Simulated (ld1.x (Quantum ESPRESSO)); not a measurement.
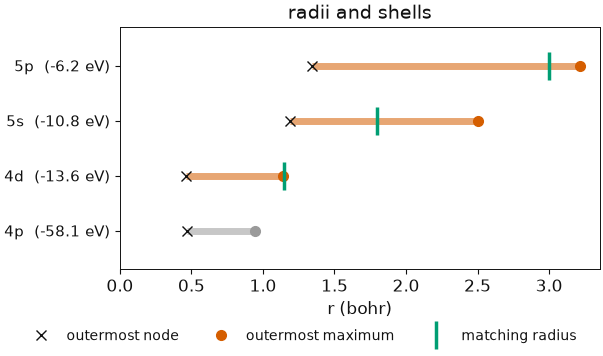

**Figure 1.** Outer shells of the all-electron reference atom: each bar runs from the outermost node (or the nucleus) to the outermost maximum of u(r); the tick is the radius chosen for the pseudo-wave. Shells without a tick have no pseudo-wave of their own. Levels, nodes and maxima are from ld1.x, scalar-relativistic.

- Radii against the shells: 4d: 1.15 bohr, outside the maximum; 5s: 1.80 bohr, between node and maximum; 5p: 3.00 bohr, between node and maximum.

Rh: pseudopotential generation

Rhodium (Rh, Z = 45), core [Kr], reference valence 4d8 5s0 5p0 (an ion of charge +1), valence charge 9. Computed at this level: ultrasoft potential, PBE, scalar-relativistic, made with ld1.x (Quantum ESPRESSO) 7.5.

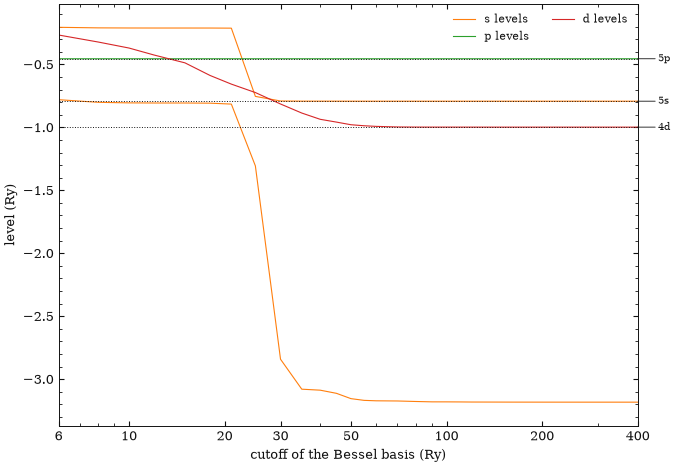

**Figure 2.** The pseudo-atom Hamiltonian at the reference potential is diagonalised in spherical Bessel functions (20 bohr box) up to the cutoff. Curves: the lowest levels of each channel that holds a bound state. Dotted lines: the all-electron valence levels.

- Ghost states: ghost state below the valence levels: s at -43.3 eV. A ghost is a state of the pseudo-atom that lies below a valence level of its channel, or is bound in a channel without one, and matches no all-electron valence level; bound levels above the valence ones can be real empty states. In Ry: s -3.18.
- Onset of the ghost: the lowest s curve lies clearly below the lowest valence level of its channel from about 25 Ry on and ends at -3.18 Ry.
- All-electron valence levels: 5s: -0.79 Ry; 5p: -0.46 Ry; 4d: -1.00 Ry.

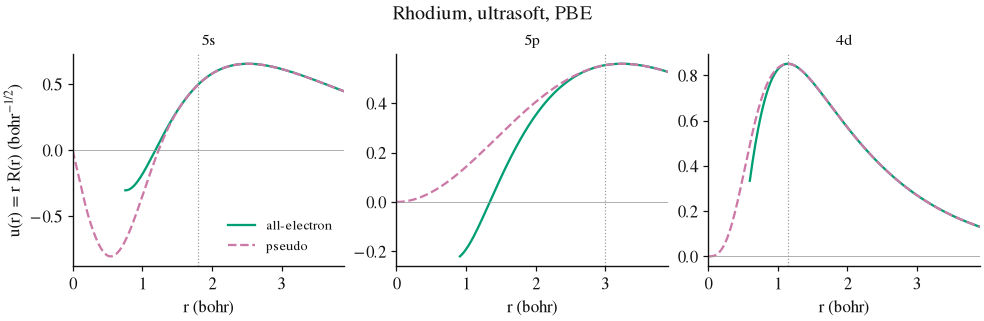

**Figure 3.** Partial waves u(r) = r R(r), all-electron (solid) and pseudo (dashed). Dotted lines mark the matching radii. The innermost oscillations of some all-electron curves aren't drawn. Pseudo-waves: 5s has a node at about 1.2 bohr; 5p has no node; 4d has no node. The node in 5s is a flaw: the lowest valence state of a channel should be nodeless.

Input and output of the run follow.

**Input file**
```
 &input
   title='Rh', zed=45., rel=1, dft='PBE', iswitch=3,
   config='[Kr] 4d8 5s0 5p0',
   nld=3, rlderiv=3.25, eminld=-3.0, emaxld=5.0, deld=0.02
 /
 &inputp
   pseudotype=3, tm=.true., lloc=-1, rcloc=2.60,
   nlcc=.true., new_core_ps=.true., rcore=0.80,
   which_augfun='PSQ', rmatch_augfun_nc=.true.,
   file_pseudopw='Rh.UPF', file_wfcaegen='ae.wfc', file_wfcncgen='nc.wfc', file_beta='beta', file_chi='chi', file_wfcusgen='us.wfc'
 /
6
5S  1  0   0.00   0.00  1.55  1.80  0.0
5S  1  0   0.00   0.90  1.55  1.80  0.0
5P  2  1   0.00   0.00  2.60  3.00  0.0
5P  2  1   0.00   1.50  2.60  3.00  0.0
4D  3  2   8.00   0.00  1.00  1.15  0.0
4D  3  2   0.00  -0.65  1.00  1.15  0.0
 &test
   configts(1)='4d8 5s0 5p0'
 /
```

**Input of the test run**
```
 &input
   title='Rh', zed=45., rel=1, dft='PBE', iswitch=2,
   config='[Kr] 4d8 5s0 5p0'
 /
 &test
   file_pseudo='Rh.UPF', nconf=8,
   configts(1)='4d8 5s0 5p0',
   configts(2)='4d8 5s1 5p0',
   configts(3)='4d7 5s0 5p0',
   configts(4)='4d6 5s0 5p0',
   configts(5)='4d8.5 5s0.5 5p0',
   configts(6)='4d7 5s2 5p0',
   configts(7)='4d9 5s0 5p0',
   configts(8)='4d5 5s0 5p0'
 /
```

Launched with:
```bash
ld1.x < Rh.in > Rh.out
```

**Log**
```
     Program LD1 v.7.5
     --------------------------- All-electron run ----------------------------

     Rh
     scalar relativistic calculation

     atomic number is 45.00
     dft =PBE   lsd =0 sic =0 latt =0  beta=0.20 tr2=1.0E-14
     Exchange-correlation= PBE
                           (   1   4   3   4   0   0   0)
     mesh =1233 r(mesh) =  98.82371 a.u. xmin = -7.00 dx = 0.01250
     1 Ry =  13.60569312 eV, c = 137.03599908

     n l     nl                  e(Ry)          e(Ha)          e(eV)
     1 0     1S 1( 2.00)     -1693.8927      -846.9463    -23046.5838
     2 0     2S 1( 2.00)      -246.0461      -123.0231     -3347.6280
     2 1     2P 1( 6.00)      -220.5606      -110.2803     -3000.8800
     3 0     3S 1( 2.00)       -44.4260       -22.2130      -604.4467
     3 1     3P 1( 6.00)       -36.0473       -18.0237      -490.4490
     4 0     4S 1( 2.00)        -6.6285        -3.3142       -90.1851
     4 1     4P 1( 6.00)        -4.2736        -2.1368       -58.1451
     3 2     3D 1(10.00)       -22.6516       -11.3258      -308.1902
     4 2     4D 1( 8.00)        -0.9983        -0.4992       -13.5832
     5 0     5S 1( 0.00)        -0.7923        -0.3962       -10.7802
     5 1     5P 1( 0.00)        -0.4552        -0.2276        -6.1936

     final scf error:  4.3E-15 reached in  28 iterations

     Etot =   -9567.688836 Ry,   -4783.844418 Ha, -130175.038199 eV

     Ekin =    9908.916987 Ry,    4954.458494 Ha,  134817.683710 eV
     Encl =  -23069.935243 Ry,  -11534.967622 Ha, -313882.459286 eV
     Eh   =    3870.017954 Ry,    1935.008977 Ha,   52654.276662 eV
     Exc  =    -276.688534 Ry,    -138.344267 Ha,   -3764.539285 eV

     normalization and overlap integrals

     s(1S/1S) =  1.000000  <r> =   0.0326  <r2> =    0.0014  r(max) =   0.0211
     s(2S/2S) =  1.000000  <r> =   0.1419  <r2> =    0.0237  r(max) =   0.1201
     s(2P/2P) =  1.000000  <r> =   0.1237  <r2> =    0.0187  r(max) =   0.0959
     s(3S/3S) =  1.000000  <r> =   0.3907  <r2> =    0.1746  r(max) =   0.3520
     s(3P/3P) =  1.000000  <r> =   0.3905  <r2> =    0.1772  r(max) =   0.3433
     s(4S/4S) =  1.000000  <r> =   0.9810  <r2> =    1.0911  r(max) =   0.8766
     s(4P/4P) =  1.000000  <r> =   1.0827  <r2> =    1.3449  r(max) =   0.9449
     s(3D/3D) =  1.000000  <r> =   0.3704  <r2> =    0.1640  r(max) =   0.2918
     s(4D/4D) =  1.000000  <r> =   1.5452  <r2> =    2.9278  r(max) =   1.1398
     s(5S/5S) =  1.000000  <r> =   2.9743  <r2> =   10.0641  r(max) =   2.5051
     s(5P/5P) =  1.000000  <r> =   3.8596  <r2> =   17.0375  r(max) =   3.2166

     ------------------------ End of All-electron run ------------------------

     --------------------- Generating US pseudopotential ---------------------

      Generating local potential from pseudized AE potential:
      Matching radius rcloc =   2.6000

      Local pseudo, rcloc= 2.569 Estimated cut-off energy=     3.58 Ry

      Computing core charge for nlcc:

       r > 0.80 : true rho core
      Core charge pseudized with two Bessel functions
      Integrated core pseudo-charge :  12.79
      Wfc-us  5S rcutus= 1.810  Estimated cut-off energy=    35.46 Ry
      Wfc-us  5S rcutus= 1.810  Estimated cut-off energy=    13.00 Ry
      Wfc-us  5P rcutus= 2.984  Estimated cut-off energy=     8.27 Ry
      Wfc-us  5P rcutus= 2.984  Estimated cut-off energy=    13.46 Ry
      Wfc-us  4D rcutus= 1.154  Estimated cut-off energy=    83.25 Ry
      Wfc-us  4D rcutus= 1.154  Estimated cut-off energy=    83.87 Ry

     Q pseudized with Bessel functions
     Expected ecutrho=     409.0215 due to l1=  2   l2=  2

     ------------------- End of pseudopotential generation -------------------

     --------------------------- All-electron run ----------------------------

     Rh
     scalar relativistic calculation

     atomic number is 45.00
     dft =PBE   lsd =0 sic =0 latt =0  beta=0.20 tr2=1.0E-14
     Exchange-correlation= PBE
                           (   1   4   3   4   0   0   0)
     mesh =1233 r(mesh) =  98.82371 a.u. xmin = -7.00 dx = 0.01250
     1 Ry =  13.60569312 eV, c = 137.03599908

     n l     nl                  e(Ry)          e(Ha)          e(eV)
     1 0     1S 1( 2.00)     -1693.8927      -846.9463    -23046.5838
     2 0     2S 1( 2.00)      -246.0461      -123.0231     -3347.6280
     2 1     2P 1( 6.00)      -220.5606      -110.2803     -3000.8800
     3 0     3S 1( 2.00)       -44.4260       -22.2130      -604.4467
     3 1     3P 1( 6.00)       -36.0473       -18.0237      -490.4490
     4 0     4S 1( 2.00)        -6.6285        -3.3142       -90.1851
     4 1     4P 1( 6.00)        -4.2736        -2.1368       -58.1451
     3 2     3D 1(10.00)       -22.6516       -11.3258      -308.1902
     4 2     4D 1( 8.00)        -0.9983        -0.4992       -13.5832
     5 0     5S 1( 0.00)        -0.7923        -0.3962       -10.7802
     5 1     5P 1( 0.00)        -0.4552        -0.2276        -6.1936

     final scf error:  4.3E-15 reached in  28 iterations

     Etot =   -9567.688836 Ry,   -4783.844418 Ha, -130175.038199 eV

     Ekin =    9908.916987 Ry,    4954.458494 Ha,  134817.683710 eV
     Encl =  -23069.935243 Ry,  -11534.967622 Ha, -313882.459286 eV
     Eh   =    3870.017954 Ry,    1935.008977 Ha,   52654.276662 eV
     Exc  =    -276.688534 Ry,    -138.344267 Ha,   -3764.539285 eV

     normalization and overlap integrals

     s(1S/1S) =  1.000000  <r> =   0.0326  <r2> =    0.0014  r(max) =   0.0211
     s(2S/2S) =  1.000000  <r> =   0.1419  <r2> =    0.0237  r(max) =   0.1201
     s(2P/2P) =  1.000000  <r> =   0.1237  <r2> =    0.0187  r(max) =   0.0959
     s(3S/3S) =  1.000000  <r> =   0.3907  <r2> =    0.1746  r(max) =   0.3520
     s(3P/3P) =  1.000000  <r> =   0.3905  <r2> =    0.1772  r(max) =   0.3433
     s(4S/4S) =  1.000000  <r> =   0.9810  <r2> =    1.0911  r(max) =   0.8766
     s(4P/4P) =  1.000000  <r> =   1.0827  <r2> =    1.3449  r(max) =   0.9449
     s(3D/3D) =  1.000000  <r> =   0.3704  <r2> =    0.1640  r(max) =   0.2918
     s(4D/4D) =  1.000000  <r> =   1.5452  <r2> =    2.9278  r(max) =   1.1398
     s(5S/5S) =  1.000000  <r> =   2.9743  <r2> =   10.0641  r(max) =   2.5051
     s(5P/5P) =  1.000000  <r> =   3.8596  <r2> =   17.0375  r(max) =   3.2166

     ------------------------ End of All-electron run ------------------------

     Computing logarithmic derivative in   3.23687

       Warning: n=1, l=0 expected 0 nodes, found 1
       Setting wfc to zero for this iteration
       (This warning will only be printed once per wavefunction)

       Zero norm: self consistency problem; state:  2 (l=  0, j=0.0)
     Computing logarithmic derivative in   3.23687
     Computing the partial wave expansion
     R is outside the sphere for l=    0 j= 0.00
     R is outside the sphere for l=    0 j= 0.00
     R is outside the sphere for l=    1 j= 0.00
     R is outside the sphere for l=    1 j= 0.00
     R is outside the sphere for l=    2 j= 0.00
     R is outside the sphere for l=    2 j= 0.00

     ---------------------- Testing the pseudopotential ----------------------

     Rh
     scalar relativistic calculation

     atomic number is 45.00   valence charge is  9.00
     dft =PBE   lsd =0 sic =0 latt =0  beta=0.20 tr2=1.0E-14
     mesh =1233 r(mesh) =  98.82371 xmin = -7.00 dx = 0.01250

     n l     nl             e AE (Ry)        e PS (Ry)    De AE-PS (Ry)
     3 2     4D   1( 8.00)       -0.99835       -0.99835        0.00000
     1 0     5S   1( 0.00)       -0.79233       -0.79233        0.00000
     2 1     5P   1( 0.00)       -0.45522       -0.45522        0.00000

     eps = 3.1E-15  iter =  3

     Etot =   -9567.688836 Ry,   -4783.844418 Ha, -130175.038199 eV
     Etotps =   -68.671745 Ry,     -34.335872 Ha,    -934.326685 eV

     Ekin =      46.498685 Ry,      23.249343 Ha,     632.646844 eV
     Encl =     -89.400508 Ry,     -44.700254 Ha,   -1216.355881 eV
     Ehrt =      37.802480 Ry,      18.901240 Ha,     514.328946 eV
     Ecxc =     -35.844796 Ry,     -17.922398 Ha,    -487.693291 eV
     (Ecc =     -23.963583 Ry,     -11.981791 Ha,    -326.041151 eV)
     Epseu=     -27.727606 Ry,     -13.863803 Ha,    -377.253303 eV

     ---------------------- End of pseudopotential test ----------------------
```

**Output of the test run (extracts)**
```
     ---------------------- Testing the pseudopotential ----------------------

     Rh
     scalar relativistic calculation

     atomic number is 45.00   valence charge is  9.00
     dft =PBE   lsd =0 sic =0 latt =0  beta=0.20 tr2=1.0E-14
     mesh =1233 r(mesh) =  98.82371 xmin = -7.00 dx = 0.01250

     n l     nl             e AE (Ry)        e PS (Ry)    De AE-PS (Ry)
     3 2     4D   1( 8.00)       -0.99835       -0.99835        0.00000
     1 0     5S   1( 0.00)       -0.79233       -0.79233        0.00000
     2 1     5P   1( 0.00)       -0.45522       -0.45522        0.00000

     eps = 3.2E-15  iter =  3

     Etot =   -9567.688836 Ry,   -4783.844418 Ha, -130175.038199 eV
     Etotps =   -68.671745 Ry,     -34.335872 Ha,    -934.326686 eV

     Ekin =      46.498685 Ry,      23.249343 Ha,     632.646844 eV
     Encl =     -89.400508 Ry,     -44.700254 Ha,   -1216.355882 eV
     Ehrt =      37.802480 Ry,      18.901240 Ha,     514.328946 eV
     Ecxc =     -35.844796 Ry,     -17.922398 Ha,    -487.693291 eV
     (Ecc =     -23.963583 Ry,     -11.981791 Ha,    -326.041151 eV)
     Epseu=     -27.727606 Ry,     -13.863803 Ha,    -377.253303 eV

     ---------------------- End of pseudopotential test ----------------------

     ---------------------- Testing the pseudopotential ----------------------

     Rh
     scalar relativistic calculation

     atomic number is 45.00   valence charge is  9.00
     dft =PBE   lsd =0 sic =0 latt =0  beta=0.20 tr2=1.0E-14
     mesh =1233 r(mesh) =  98.82371 xmin = -7.00 dx = 0.01250

     n l     nl             e AE (Ry)        e PS (Ry)    De AE-PS (Ry)
     3 2     4D   1( 8.00)       -0.43659       -0.99835        0.56176  !
     1 0     5S   1( 1.00)       -0.31604       -0.31604        0.00000
     2 1     5P   1( 0.00)       -0.06254       -0.07194        0.00941  !

     eps = 6.2E-15  iter = 29

     Etot =   -9568.237171 Ry,   -4784.118586 Ha, -130182.498677 eV
     Etotps =   -68.987788 Ry,     -34.493894 Ha,    -938.626677 eV
     dEtot_ae =      -0.548335 Ry
     dEtot_ps =      -0.316044 Ry,   Delta E=      -0.232292 Ry

     Ekin =      46.182642 Ry,      23.091321 Ha,     628.346855 eV
     Encl =     -89.400508 Ry,     -44.700254 Ha,   -1216.355882 eV
     Ehrt =      37.802480 Ry,      18.901240 Ha,     514.328947 eV
     Ecxc =     -35.844796 Ry,     -17.922398 Ha,    -487.693291 eV
     (Ecc =     -23.963583 Ry,     -11.981791 Ha,    -326.041151 eV)
     Epseu=     -27.727607 Ry,     -13.863803 Ha,    -377.253305 eV

     ---------------------- End of pseudopotential test ----------------------

     ---------------------- Testing the pseudopotential ----------------------

     Rh
     scalar relativistic calculation

     atomic number is 45.00   valence charge is  9.00
     dft =PBE   lsd =0 sic =0 latt =0  beta=0.20 tr2=1.0E-14
     mesh =1233 r(mesh) =  98.82371 xmin = -7.00 dx = 0.01250

     n l     nl             e AE (Ry)        e PS (Ry)    De AE-PS (Ry)
     3 2     4D   1( 7.00)       -1.89203       -1.90405        0.01201  !
     1 0     5S   1( 0.00)       -1.44603       -1.44603        0.00000
     2 1     5P   1( 0.00)       -1.01309       -1.01379        0.00070

     eps = 1.2E-15  iter =  7

     Etot =   -9566.254826 Ry,   -4783.127413 Ha, -130155.527503 eV
     Etotps =   -67.232782 Ry,     -33.616391 Ha,    -914.748604 eV
     dEtot_ae =       1.434010 Ry
     dEtot_ps =       1.438962 Ry,   Delta E=      -0.004953 Ry

     Ekin =      44.491184 Ry,      22.245592 Ha,     605.333392 eV
     Encl =     -80.797397 Ry,     -40.398698 Ha,   -1099.304587 eV
     Ehrt =      30.837835 Ry,      15.418917 Ha,     419.570114 eV
     Ecxc =     -34.928429 Ry,     -17.464214 Ha,    -475.225481 eV
     (Ecc =     -23.963583 Ry,     -11.981791 Ha,    -326.041151 eV)
     Epseu=     -26.835975 Ry,     -13.417988 Ha,    -365.122042 eV

     ---------------------- End of pseudopotential test ----------------------

     ---------------------- Testing the pseudopotential ----------------------

     Rh
     scalar relativistic calculation

     atomic number is 45.00   valence charge is  9.00
     dft =PBE   lsd =0 sic =0 latt =0  beta=0.20 tr2=1.0E-14
     mesh =1233 r(mesh) =  98.82371 xmin = -7.00 dx = 0.01250

     n l     nl             e AE (Ry)        e PS (Ry)    De AE-PS (Ry)
     3 2     4D   1( 6.00)       -2.90402       -2.94311        0.03909  !
     1 0     5S   1( 0.00)       -2.18179       -2.18179        0.00000
     2 1     5P   1( 0.00)       -1.66334       -1.66695        0.00362

     eps = 3.9E-15  iter =  8

     Etot =   -9563.865762 Ry,   -4781.932881 Ha, -130123.022630 eV
     Etotps =   -64.819338 Ry,     -32.409669 Ha,    -881.912021 eV
     dEtot_ae =       3.823074 Ry
     dEtot_ps =       3.852407 Ry,   Delta E=      -0.029333 Ry

     Ekin =      41.401588 Ry,      20.700794 Ha,     563.297301 eV
     Encl =     -71.086496 Ry,     -35.543248 Ha,    -967.181048 eV
     Ehrt =      23.905336 Ry,      11.952668 Ha,     325.248662 eV
     Ecxc =     -33.792753 Ry,     -16.896377 Ha,    -459.773827 eV
     (Ecc =     -23.963583 Ry,     -11.981791 Ha,    -326.041151 eV)
     Epseu=     -25.247013 Ry,     -12.623506 Ha,    -343.503109 eV

     ---------------------- End of pseudopotential test ----------------------

     ---------------------- Testing the pseudopotential ----------------------

     Rh
     scalar relativistic calculation

     atomic number is 45.00   valence charge is  9.00
     dft =PBE   lsd =0 sic =0 latt =0  beta=0.20 tr2=1.0E-14
     mesh =1233 r(mesh) =  98.82371 xmin = -7.00 dx = 0.01250

     n l     nl             e AE (Ry)        e PS (Ry)    De AE-PS (Ry)
     3 2     4D   1( 8.50)       -0.34607       -0.60557        0.25951  !
     1 0     5S   1( 0.50)       -0.28044       -0.28044        0.00000
     2 1     5P   1( 0.00)       -0.04637       -0.04427       -0.00210

     eps = 8.5E-15  iter = 19

     Etot =   -9568.283528 Ry,   -4784.141764 Ha, -130183.129390 eV
     Etotps =   -69.211070 Ry,     -34.605535 Ha,    -941.664583 eV
     dEtot_ae =      -0.594692 Ry
     dEtot_ps =      -0.539326 Ry,   Delta E=      -0.055366 Ry

     Ekin =      46.970073 Ry,      23.485036 Ha,     639.060395 eV
     Encl =     -93.159739 Ry,     -46.579869 Ha,   -1267.502816 eV
     Ehrt =      41.125865 Ry,      20.562933 Ha,     559.545901 eV
     Ecxc =     -36.207488 Ry,     -18.103744 Ha,    -492.627968 eV
     (Ecc =     -23.963583 Ry,     -11.981791 Ha,    -326.041151 eV)
     Epseu=     -27.939782 Ry,     -13.969891 Ha,    -380.140095 eV

     ---------------------- End of pseudopotential test ----------------------
```

**Summary**

- outcome: generated, with a ghost state; ld1.x warns of wrong node counts
- cutoffs needed: 80 Ry and 140 Ry (the cutoffs, on a coarse ladder, from which the occupation-weighted sum of valence levels, in a spherical-Bessel basis at the reference potential, stays within 10 and 1 mRy of its value at 400 Ry); ghost states and empty shells don't enter this sum
- ghost test: ghost state below the valence levels: s at -43.3 eV (spherical-Bessel basis up to 400 Ry, 20 bohr box)
- configuration tests: test run stopped at test 5 of 7 (negative rho), 2 before it not solved
- lowest eigenvalue of the overlap operator S in a Bessel basis (separate test): 0.013 (s channel)
- density cutoff estimated by the generator: 409 Ry
- largest excitation error among the tests solved: -399 meV (all-electron minus pseudo) for 4d6 5s0 5p0
- range over which the phases arctan(r u′/u) at the test radius agree within 0.05 rad (a looser test near the poles than one of phase shifts): s: over the whole range computed; p: up to about 3.0 Ry; d: up to about 4.9 Ry
- hardware: 1 CPU thread, shared host
- wall time: 2 s

**Notes**

The potential has a bound ghost state, so it can't be used as it stands. An excitation error of 399 meV in its own tests makes this a poorly transferable potential. ld1.x warns that it found 1 node in place of 0 for 5s. It picks states by counting nodes, so it can end on another state than the one meant. The reference test prints no difference at all for 5s, which can mean that ld1.x kept the all-electron value without solving for the state; the Bessel test puts 5s at −0.7923 Ry against −0.7923 Ry. The overlap operator is close to singular, which makes the set fragile in plane-wave runs.
